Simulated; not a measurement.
Molecular dynamics of WHCl4OF (part 1 of 5)

WHCl4OF, computed with RKS PBE/def2-SVP.

It belongs to a series of runs on one base structure; here: dynamics from the start. Figures and captions count atoms from 1; the log counts them from 0 in places.

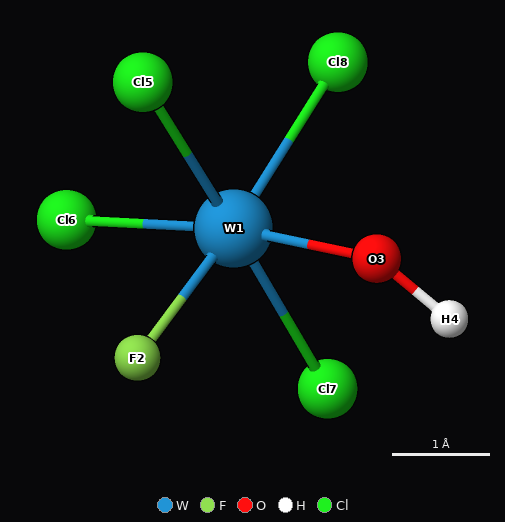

The input geometry (ball-and-stick view, seen at a tilt; atoms are numbered from 1 in the order of the input). Sticks mark near contacts. Bond lengths as drawn: Cl–W 2.31 to 2.36 Å, F–W 1.89 Å, H–O 0.98 Å and O–W 1.88 Å.

**Input file**
```yaml
crystal:
  periodic: [false, false, false]
  atoms:
    - { symbol: W, position_ang: [-0.025463, 0.030452, -0.055567] }
    - { symbol: F, position_ang: [-0.076904, 0.072087, 1.832316] }
    - { symbol: O, position_ang: [1.844912, -0.14612, -0.032979] }
    - { symbol: H, position_ang: [2.456138, -0.905168, 0.035549] }
    - { symbol: Cl, position_ang: [0.073519, 2.337717, 0.013851] }
    - { symbol: Cl, position_ang: [-2.337767, -0.094959, 0.001654] }
    - { symbol: Cl, position_ang: [-0.016333, -2.32487, 0.015418] }
    - { symbol: Cl, position_ang: [-0.091003, 0.07896, -2.369942] }
basis:
  gaussian: { orbitals: def2-SVP }
hamiltonian:
  xc: pbe
md:
  timestep: 1.0
  n_steps: 250
  ensemble: nvt_langevin
  temperature: 700.0
  initial_velocities: maxwell_boltzmann
  seed: 408992
  friction: 0.01
```

Machine: 4 threads of INTEL XEON PLATINUM @ 2.30GHz (Emerald Rapids), 24 GiB of memory available, shared host.

Run as:
```bash
dft run input.yaml --threads 4 --pin off --max-ram 5120MiB --backend cpu --events-out ev --progress --plain --runs-dir out
```

**Output**
```
Engine: dft, x86_64-unknown-linux-gnu
Functional definition: PBE
  parameter kappa = 0.804
  parameter beta = 0.06672455060314922
  exchange = pbe_x(kappa = kappa, mu = beta*pi^2/3)
  correlation = pbe_c(beta = beta)
1436 factors; their error is unknown
mean field evaluation 1: about -56649.4809 eV, gradient 7.5e1 eV
mean field evaluation 2: about -56372.9362 eV, gradient 3.2e2 eV
mean field evaluation 4: about -56653.3060 eV, gradient 5.2e1 eV
mean field evaluation 8: about -56660.3856 eV, gradient 2.7e0 eV
mean field evaluation 16: about -56660.3130 eV, gradient 2.2e-2 eV
mean field -56660.31296413 eV, -2082.2280956924 hartree, gradient 5.3e-5 eV, S^2 0.000000; 0 other end points of the search recorded, 0 dependent functions left out
the calculation of the forces begins
reference -56660.31303569 eV, -2082.2280983222 hartree; 50, 50 occupied and 87, 87 virtual orbitals, 1436 factors
md step     0: t =     0.00 fs  T =   612.5 K  F+E_penalty+E_count = -56660.31296413 eV  E_kin = 0.633374 eV  (33 SCF iters)
these checks for a lower state are left out or cut short: starts, cluster_reference, orbital_swaps, neighbouring_geometries, increment
1436 factors; their error is unknown
mean field -56660.30037791 eV, -2082.2276331572 hartree, gradient 1.1e-5 eV, S^2 0.000000; 0 other end points of the search recorded, 0 dependent functions left out
the calculation of the forces begins
reference -56660.30044940 eV, -2082.2276357845 hartree; 50, 50 occupied and 87, 87 virtual orbitals, 1436 factors
md step     1: t =     1.00 fs  T =   736.2 K  F+E_penalty+E_count = -56660.30037791 eV  E_kin = 0.761268 eV  (34 SCF iters)
[... from here on the SCF iterations and repeated set-up lines of each step are left out, up to the last step ...]
md step     2: t =     2.00 fs  T =   707.7 K  F+E_penalty+E_count = -56660.27206208 eV  E_kin = 0.731824 eV  (34 SCF iters)
md step     3: t =     3.00 fs  T =   743.4 K  F+E_penalty+E_count = -56660.25677656 eV  E_kin = 0.768729 eV  (34 SCF iters)
md step     4: t =     4.00 fs  T =   686.2 K  F+E_penalty+E_count = -56660.25216380 eV  E_kin = 0.709590 eV  (34 SCF iters)
md step     5: t =     5.00 fs  T =   647.1 K  F+E_penalty+E_count = -56660.23070727 eV  E_kin = 0.669109 eV  (34 SCF iters)
md step     6: t =     6.00 fs  T =   648.1 K  F+E_penalty+E_count = -56660.18365890 eV  E_kin = 0.670233 eV  (34 SCF iters)
md step     7: t =     7.00 fs  T =   576.2 K  F+E_penalty+E_count = -56660.13641385 eV  E_kin = 0.595829 eV  (34 SCF iters)
md step     8: t =     8.00 fs  T =   559.3 K  F+E_penalty+E_count = -56660.11192250 eV  E_kin = 0.578381 eV  (33 SCF iters)
md step     9: t =     9.00 fs  T =   538.5 K  F+E_penalty+E_count = -56660.07814888 eV  E_kin = 0.556837 eV  (34 SCF iters)
md step    10: t =    10.00 fs  T =   470.4 K  F+E_penalty+E_count = -56660.02888768 eV  E_kin = 0.486458 eV  (34 SCF iters)
md step    11: t =    11.00 fs  T =   418.0 K  F+E_penalty+E_count = -56659.99268783 eV  E_kin = 0.432271 eV  (33 SCF iters)
md step    12: t =    12.00 fs  T =   397.3 K  F+E_penalty+E_count = -56659.97840998 eV  E_kin = 0.410862 eV  (33 SCF iters)
md step    13: t =    13.00 fs  T =   404.1 K  F+E_penalty+E_count = -56659.96821325 eV  E_kin = 0.417878 eV  (33 SCF iters)
md step    14: t =    14.00 fs  T =   427.9 K  F+E_penalty+E_count = -56659.94620528 eV  E_kin = 0.442451 eV  (33 SCF iters)
md step    15: t =    15.00 fs  T =   418.6 K  F+E_penalty+E_count = -56659.93087328 eV  E_kin = 0.432912 eV  (33 SCF iters)
md step    16: t =    16.00 fs  T =   470.9 K  F+E_penalty+E_count = -56659.94758830 eV  E_kin = 0.486961 eV  (33 SCF iters)
md step    17: t =    17.00 fs  T =   429.7 K  F+E_penalty+E_count = -56659.95759015 eV  E_kin = 0.444375 eV  (34 SCF iters)
md step    18: t =    18.00 fs  T =   416.6 K  F+E_penalty+E_count = -56659.94729148 eV  E_kin = 0.430788 eV  (35 SCF iters)
md step    19: t =    19.00 fs  T =   396.7 K  F+E_penalty+E_count = -56659.93626778 eV  E_kin = 0.410205 eV  (35 SCF iters)
md step    20: t =    20.00 fs  T =   412.2 K  F+E_penalty+E_count = -56659.94428874 eV  E_kin = 0.426199 eV  (33 SCF iters)
md step    21: t =    21.00 fs  T =   410.4 K  F+E_penalty+E_count = -56659.96562950 eV  E_kin = 0.424369 eV  (35 SCF iters)
md step    22: t =    22.00 fs  T =   489.8 K  F+E_penalty+E_count = -56659.97930305 eV  E_kin = 0.506533 eV  (36 SCF iters)
md step    23: t =    23.00 fs  T =   433.2 K  F+E_penalty+E_count = -56659.97290720 eV  E_kin = 0.447970 eV  (36 SCF iters)
md step    24: t =    24.00 fs  T =   402.2 K  F+E_penalty+E_count = -56659.96118421 eV  E_kin = 0.415947 eV  (35 SCF iters)
md step    25: t =    25.00 fs  T =   387.7 K  F+E_penalty+E_count = -56659.96311580 eV  E_kin = 0.400891 eV  (35 SCF iters)
md step    26: t =    26.00 fs  T =   387.6 K  F+E_penalty+E_count = -56659.96837111 eV  E_kin = 0.400854 eV  (36 SCF iters)
md step    27: t =    27.00 fs  T =   444.0 K  F+E_penalty+E_count = -56659.95568648 eV  E_kin = 0.459178 eV  (36 SCF iters)
md step    28: t =    28.00 fs  T =   417.7 K  F+E_penalty+E_count = -56659.92804778 eV  E_kin = 0.431938 eV  (36 SCF iters)
md step    29: t =    29.00 fs  T =   450.5 K  F+E_penalty+E_count = -56659.90910947 eV  E_kin = 0.465859 eV  (35 SCF iters)
md step    30: t =    30.00 fs  T =   528.7 K  F+E_penalty+E_count = -56659.90373720 eV  E_kin = 0.546743 eV  (36 SCF iters)
md step    31: t =    31.00 fs  T =   507.9 K  F+E_penalty+E_count = -56659.89813343 eV  E_kin = 0.525172 eV  (36 SCF iters)
md step    32: t =    32.00 fs  T =   436.6 K  F+E_penalty+E_count = -56659.88405030 eV  E_kin = 0.451478 eV  (36 SCF iters)
md step    33: t =    33.00 fs  T =   401.1 K  F+E_penalty+E_count = -56659.85859960 eV  E_kin = 0.414778 eV  (36 SCF iters)
md step    34: t =    34.00 fs  T =   331.9 K  F+E_penalty+E_count = -56659.84595513 eV  E_kin = 0.343219 eV  (35 SCF iters)
md step    35: t =    35.00 fs  T =   376.8 K  F+E_penalty+E_count = -56659.85135718 eV  E_kin = 0.389681 eV  (34 SCF iters)
md step    36: t =    36.00 fs  T =   364.3 K  F+E_penalty+E_count = -56659.84048360 eV  E_kin = 0.376750 eV  (35 SCF iters)
md step    37: t =    37.00 fs  T =   342.9 K  F+E_penalty+E_count = -56659.82172568 eV  E_kin = 0.354553 eV  (34 SCF iters)
md step    38: t =    38.00 fs  T =   389.8 K  F+E_penalty+E_count = -56659.82095327 eV  E_kin = 0.403110 eV  (34 SCF iters)
md step    39: t =    39.00 fs  T =   443.0 K  F+E_penalty+E_count = -56659.83909728 eV  E_kin = 0.458050 eV  (36 SCF iters)
md step    40: t =    40.00 fs  T =   419.0 K  F+E_penalty+E_count = -56659.86075837 eV  E_kin = 0.433287 eV  (35 SCF iters)
md step    41: t =    41.00 fs  T =   475.4 K  F+E_penalty+E_count = -56659.87732353 eV  E_kin = 0.491626 eV  (34 SCF iters)
md step    42: t =    42.00 fs  T =   483.1 K  F+E_penalty+E_count = -56659.89206580 eV  E_kin = 0.499539 eV  (34 SCF iters)
md step    43: t =    43.00 fs  T =   553.7 K  F+E_penalty+E_count = -56659.90830761 eV  E_kin = 0.572525 eV  (34 SCF iters)
md step    44: t =    44.00 fs  T =   538.1 K  F+E_penalty+E_count = -56659.92383737 eV  E_kin = 0.556391 eV  (35 SCF iters)
md step    45: t =    45.00 fs  T =   552.0 K  F+E_penalty+E_count = -56659.93485829 eV  E_kin = 0.570783 eV  (35 SCF iters)
md step    46: t =    46.00 fs  T =   530.3 K  F+E_penalty+E_count = -56659.94443463 eV  E_kin = 0.548401 eV  (35 SCF iters)
md step    47: t =    47.00 fs  T =   516.2 K  F+E_penalty+E_count = -56659.95739025 eV  E_kin = 0.533801 eV  (35 SCF iters)
md step    48: t =    48.00 fs  T =   509.2 K  F+E_penalty+E_count = -56659.97428251 eV  E_kin = 0.526567 eV  (34 SCF iters)
md step    49: t =    49.00 fs  T =   618.3 K  F+E_penalty+E_count = -56659.99474615 eV  E_kin = 0.639385 eV  (35 SCF iters)
md step    50: t =    50.00 fs  T =   665.8 K  F+E_penalty+E_count = -56660.01330417 eV  E_kin = 0.688447 eV  (34 SCF iters)
md step    51: t =    51.00 fs  T =   664.8 K  F+E_penalty+E_count = -56660.02782916 eV  E_kin = 0.687422 eV  (34 SCF iters)
md step    52: t =    52.00 fs  T =   641.9 K  F+E_penalty+E_count = -56660.03737868 eV  E_kin = 0.663800 eV  (34 SCF iters)
md step    53: t =    53.00 fs  T =   648.5 K  F+E_penalty+E_count = -56660.04092798 eV  E_kin = 0.670584 eV  (34 SCF iters)
md step    54: t =    54.00 fs  T =   653.4 K  F+E_penalty+E_count = -56660.03905032 eV  E_kin = 0.675627 eV  (34 SCF iters)
md step    55: t =    55.00 fs  T =   676.3 K  F+E_penalty+E_count = -56660.03144692 eV  E_kin = 0.699337 eV  (34 SCF iters)
md step    56: t =    56.00 fs  T =   635.4 K  F+E_penalty+E_count = -56660.01864995 eV  E_kin = 0.657072 eV  (34 SCF iters)
md step    57: t =    57.00 fs  T =   553.0 K  F+E_penalty+E_count = -56659.99971059 eV  E_kin = 0.571839 eV  (34 SCF iters)
md step    58: t =    58.00 fs  T =   501.2 K  F+E_penalty+E_count = -56659.97586958 eV  E_kin = 0.518291 eV  (34 SCF iters)
md step    59: t =    59.00 fs  T =   453.1 K  F+E_penalty+E_count = -56659.95048075 eV  E_kin = 0.468506 eV  (34 SCF iters)
md step    60: t =    60.00 fs  T =   448.2 K  F+E_penalty+E_count = -56659.92745259 eV  E_kin = 0.463500 eV  (35 SCF iters)
md step    61: t =    61.00 fs  T =   444.4 K  F+E_penalty+E_count = -56659.90632905 eV  E_kin = 0.459575 eV  (34 SCF iters)
md step    62: t =    62.00 fs  T =   413.3 K  F+E_penalty+E_count = -56659.88724582 eV  E_kin = 0.427354 eV  (34 SCF iters)
md step    63: t =    63.00 fs  T =   444.4 K  F+E_penalty+E_count = -56659.87135380 eV  E_kin = 0.459527 eV  (34 SCF iters)
md step    64: t =    64.00 fs  T =   423.3 K  F+E_penalty+E_count = -56659.85987880 eV  E_kin = 0.437722 eV  (34 SCF iters)
md step    65: t =    65.00 fs  T =   437.2 K  F+E_penalty+E_count = -56659.85415887 eV  E_kin = 0.452124 eV  (33 SCF iters)
md step    66: t =    66.00 fs  T =   467.1 K  F+E_penalty+E_count = -56659.85520169 eV  E_kin = 0.483051 eV  (33 SCF iters)
md step    67: t =    67.00 fs  T =   431.7 K  F+E_penalty+E_count = -56659.86194236 eV  E_kin = 0.446396 eV  (33 SCF iters)
md step    68: t =    68.00 fs  T =   503.3 K  F+E_penalty+E_count = -56659.86893562 eV  E_kin = 0.520499 eV  (33 SCF iters)
md step    69: t =    69.00 fs  T =   485.6 K  F+E_penalty+E_count = -56659.87792285 eV  E_kin = 0.502183 eV  (35 SCF iters)
md step    70: t =    70.00 fs  T =   485.7 K  F+E_penalty+E_count = -56659.89089794 eV  E_kin = 0.502225 eV  (34 SCF iters)
md step    71: t =    71.00 fs  T =   460.0 K  F+E_penalty+E_count = -56659.90573921 eV  E_kin = 0.475706 eV  (34 SCF iters)
md step    72: t =    72.00 fs  T =   417.4 K  F+E_penalty+E_count = -56659.91929645 eV  E_kin = 0.431580 eV  (33 SCF iters)
md step    73: t =    73.00 fs  T =   491.6 K  F+E_penalty+E_count = -56659.93304325 eV  E_kin = 0.508362 eV  (34 SCF iters)
md step    74: t =    74.00 fs  T =   590.5 K  F+E_penalty+E_count = -56659.94936174 eV  E_kin = 0.610621 eV  (34 SCF iters)
md step    75: t =    75.00 fs  T =   601.7 K  F+E_penalty+E_count = -56659.96501807 eV  E_kin = 0.622156 eV  (34 SCF iters)
md step    76: t =    76.00 fs  T =   605.6 K  F+E_penalty+E_count = -56659.98022988 eV  E_kin = 0.626210 eV  (33 SCF iters)
md step    77: t =    77.00 fs  T =   615.5 K  F+E_penalty+E_count = -56659.99652563 eV  E_kin = 0.636512 eV  (36 SCF iters)
md step    78: t =    78.00 fs  T =   606.3 K  F+E_penalty+E_count = -56660.01312345 eV  E_kin = 0.626979 eV  (33 SCF iters)
md step    79: t =    79.00 fs  T =   667.0 K  F+E_penalty+E_count = -56660.02910682 eV  E_kin = 0.689766 eV  (34 SCF iters)
md step    80: t =    80.00 fs  T =   661.5 K  F+E_penalty+E_count = -56660.04255198 eV  E_kin = 0.684028 eV  (35 SCF iters)
md step    81: t =    81.00 fs  T =   661.8 K  F+E_penalty+E_count = -56660.05241144 eV  E_kin = 0.684347 eV  (36 SCF iters)
md step    82: t =    82.00 fs  T =   671.2 K  F+E_penalty+E_count = -56660.06037252 eV  E_kin = 0.694115 eV  (35 SCF iters)
md step    83: t =    83.00 fs  T =   692.1 K  F+E_penalty+E_count = -56660.06501858 eV  E_kin = 0.715642 eV  (34 SCF iters)
md step    84: t =    84.00 fs  T =   717.2 K  F+E_penalty+E_count = -56660.06635046 eV  E_kin = 0.741660 eV  (34 SCF iters)
md step    85: t =    85.00 fs  T =   711.0 K  F+E_penalty+E_count = -56660.06576901 eV  E_kin = 0.735275 eV  (34 SCF iters)
md step    86: t =    86.00 fs  T =   706.3 K  F+E_penalty+E_count = -56660.06128172 eV  E_kin = 0.730328 eV  (34 SCF iters)
md step    87: t =    87.00 fs  T =   664.0 K  F+E_penalty+E_count = -56660.05172301 eV  E_kin = 0.686622 eV  (34 SCF iters)
md step    88: t =    88.00 fs  T =   666.1 K  F+E_penalty+E_count = -56660.03849199 eV  E_kin = 0.688825 eV  (34 SCF iters)
md step    89: t =    89.00 fs  T =   723.6 K  F+E_penalty+E_count = -56660.01924033 eV  E_kin = 0.748312 eV  (34 SCF iters)
md step    90: t =    90.00 fs  T =   689.6 K  F+E_penalty+E_count = -56659.99913016 eV  E_kin = 0.713051 eV  (35 SCF iters)
md step    91: t =    91.00 fs  T =   630.0 K  F+E_penalty+E_count = -56659.98188156 eV  E_kin = 0.651445 eV  (33 SCF iters)
md step    92: t =    92.00 fs  T =   617.6 K  F+E_penalty+E_count = -56659.96458929 eV  E_kin = 0.638673 eV  (33 SCF iters)
md step    93: t =    93.00 fs  T =   651.9 K  F+E_penalty+E_count = -56659.94745179 eV  E_kin = 0.674093 eV  (34 SCF iters)
md step    94: t =    94.00 fs  T =   646.1 K  F+E_penalty+E_count = -56659.92988887 eV  E_kin = 0.668137 eV  (34 SCF iters)
md step    95: t =    95.00 fs  T =   609.4 K  F+E_penalty+E_count = -56659.91312330 eV  E_kin = 0.630124 eV  (34 SCF iters)
md step    96: t =    96.00 fs  T =   628.3 K  F+E_penalty+E_count = -56659.89811973 eV  E_kin = 0.649686 eV  (33 SCF iters)
md step    97: t =    97.00 fs  T =   638.8 K  F+E_penalty+E_count = -56659.88393197 eV  E_kin = 0.660620 eV  (33 SCF iters)
md step    98: t =    98.00 fs  T =   654.1 K  F+E_penalty+E_count = -56659.87154355 eV  E_kin = 0.676397 eV  (34 SCF iters)
md step    99: t =    99.00 fs  T =   621.4 K  F+E_penalty+E_count = -56659.86078010 eV  E_kin = 0.642613 eV  (35 SCF iters)
md step   100: t =   100.00 fs  T =   650.1 K  F+E_penalty+E_count = -56659.85074580 eV  E_kin = 0.672226 eV  (33 SCF iters)
md step   101: t =   101.00 fs  T =   593.5 K  F+E_penalty+E_count = -56659.83820369 eV  E_kin = 0.613766 eV  (34 SCF iters)
md step   102: t =   102.00 fs  T =   538.0 K  F+E_penalty+E_count = -56659.82715700 eV  E_kin = 0.556364 eV  (34 SCF iters)
md step   103: t =   103.00 fs  T =   585.8 K  F+E_penalty+E_count = -56659.82513701 eV  E_kin = 0.605757 eV  (38 SCF iters)
md step   104: t =   104.00 fs  T =   595.9 K  F+E_penalty+E_count = -56659.82980794 eV  E_kin = 0.616235 eV  (34 SCF iters)
md step   105: t =   105.00 fs  T =   574.2 K  F+E_penalty+E_count = -56659.82878667 eV  E_kin = 0.593765 eV  (34 SCF iters)
md step   106: t =   106.00 fs  T =   522.0 K  F+E_penalty+E_count = -56659.82247324 eV  E_kin = 0.539840 eV  (34 SCF iters)
md step   107: t =   107.00 fs  T =   525.0 K  F+E_penalty+E_count = -56659.82527578 eV  E_kin = 0.542849 eV  (34 SCF iters)
md step   108: t =   108.00 fs  T =   572.1 K  F+E_penalty+E_count = -56659.83255386 eV  E_kin = 0.591594 eV  (34 SCF iters)
md step   109: t =   109.00 fs  T =   541.6 K  F+E_penalty+E_count = -56659.83272883 eV  E_kin = 0.560087 eV  (35 SCF iters)
md step   110: t =   110.00 fs  T =   569.4 K  F+E_penalty+E_count = -56659.82601707 eV  E_kin = 0.588763 eV  (35 SCF iters)
md step   111: t =   111.00 fs  T =   515.4 K  F+E_penalty+E_count = -56659.82556286 eV  E_kin = 0.532993 eV  (34 SCF iters)
md step   112: t =   112.00 fs  T =   512.3 K  F+E_penalty+E_count = -56659.83770894 eV  E_kin = 0.529738 eV  (35 SCF iters)
md step   113: t =   113.00 fs  T =   500.2 K  F+E_penalty+E_count = -56659.84394019 eV  E_kin = 0.517255 eV  (34 SCF iters)
md step   114: t =   114.00 fs  T =   479.6 K  F+E_penalty+E_count = -56659.83591999 eV  E_kin = 0.495904 eV  (34 SCF iters)
md step   115: t =   115.00 fs  T =   441.2 K  F+E_penalty+E_count = -56659.82572141 eV  E_kin = 0.456186 eV  (34 SCF iters)
md step   116: t =   116.00 fs  T =   451.6 K  F+E_penalty+E_count = -56659.83135197 eV  E_kin = 0.467005 eV  (34 SCF iters)
md step   117: t =   117.00 fs  T =   469.2 K  F+E_penalty+E_count = -56659.84084329 eV  E_kin = 0.485240 eV  (34 SCF iters)
md step   118: t =   118.00 fs  T =   497.1 K  F+E_penalty+E_count = -56659.84253328 eV  E_kin = 0.514079 eV  (34 SCF iters)
md step   119: t =   119.00 fs  T =   528.5 K  F+E_penalty+E_count = -56659.83896314 eV  E_kin = 0.546461 eV  (34 SCF iters)
md step   120: t =   120.00 fs  T =   557.5 K  F+E_penalty+E_count = -56659.84025079 eV  E_kin = 0.576532 eV  (34 SCF iters)
md step   121: t =   121.00 fs  T =   545.3 K  F+E_penalty+E_count = -56659.84646152 eV  E_kin = 0.563930 eV  (35 SCF iters)
md step   122: t =   122.00 fs  T =   493.4 K  F+E_penalty+E_count = -56659.85204702 eV  E_kin = 0.510180 eV  (34 SCF iters)
md step   123: t =   123.00 fs  T =   486.5 K  F+E_penalty+E_count = -56659.85104953 eV  E_kin = 0.503038 eV  (34 SCF iters)
md step   124: t =   124.00 fs  T =   484.4 K  F+E_penalty+E_count = -56659.84946151 eV  E_kin = 0.500882 eV  (34 SCF iters)
md step   125: t =   125.00 fs  T =   512.0 K  F+E_penalty+E_count = -56659.85784467 eV  E_kin = 0.529431 eV  (35 SCF iters)
md step   126: t =   126.00 fs  T =   502.0 K  F+E_penalty+E_count = -56659.86805229 eV  E_kin = 0.519157 eV  (36 SCF iters)
md step   127: t =   127.00 fs  T =   510.0 K  F+E_penalty+E_count = -56659.87454222 eV  E_kin = 0.527421 eV  (34 SCF iters)
md step   128: t =   128.00 fs  T =   523.8 K  F+E_penalty+E_count = -56659.87831718 eV  E_kin = 0.541603 eV  (34 SCF iters)
md step   129: t =   129.00 fs  T =   513.8 K  F+E_penalty+E_count = -56659.88370324 eV  E_kin = 0.531358 eV  (33 SCF iters)
md step   130: t =   130.00 fs  T =   454.0 K  F+E_penalty+E_count = -56659.89059663 eV  E_kin = 0.469429 eV  (33 SCF iters)
md step   131: t =   131.00 fs  T =   441.3 K  F+E_penalty+E_count = -56659.89837287 eV  E_kin = 0.456313 eV  (34 SCF iters)
md step   132: t =   132.00 fs  T =   475.5 K  F+E_penalty+E_count = -56659.90315666 eV  E_kin = 0.491726 eV  (34 SCF iters)
md step   133: t =   133.00 fs  T =   426.0 K  F+E_penalty+E_count = -56659.90388331 eV  E_kin = 0.440540 eV  (34 SCF iters)
md step   134: t =   134.00 fs  T =   395.6 K  F+E_penalty+E_count = -56659.90551194 eV  E_kin = 0.409117 eV  (34 SCF iters)
md step   135: t =   135.00 fs  T =   388.9 K  F+E_penalty+E_count = -56659.90351132 eV  E_kin = 0.402201 eV  (34 SCF iters)
md step   136: t =   136.00 fs  T =   436.7 K  F+E_penalty+E_count = -56659.89767337 eV  E_kin = 0.451569 eV  (35 SCF iters)
md step   137: t =   137.00 fs  T =   446.0 K  F+E_penalty+E_count = -56659.89170380 eV  E_kin = 0.461211 eV  (35 SCF iters)
md step   138: t =   138.00 fs  T =   469.5 K  F+E_penalty+E_count = -56659.88916485 eV  E_kin = 0.485510 eV  (34 SCF iters)
md step   139: t =   139.00 fs  T =   492.2 K  F+E_penalty+E_count = -56659.88251123 eV  E_kin = 0.508961 eV  (34 SCF iters)
```

Time and hardware: the PBE/def2-SVP dynamics run behind this (8 atoms in its input) took 4.8 min on 4 threads of Intel Xeon Platinum 8581C (Emerald Rapids). The machine was shared with other jobs. The program was a development build.
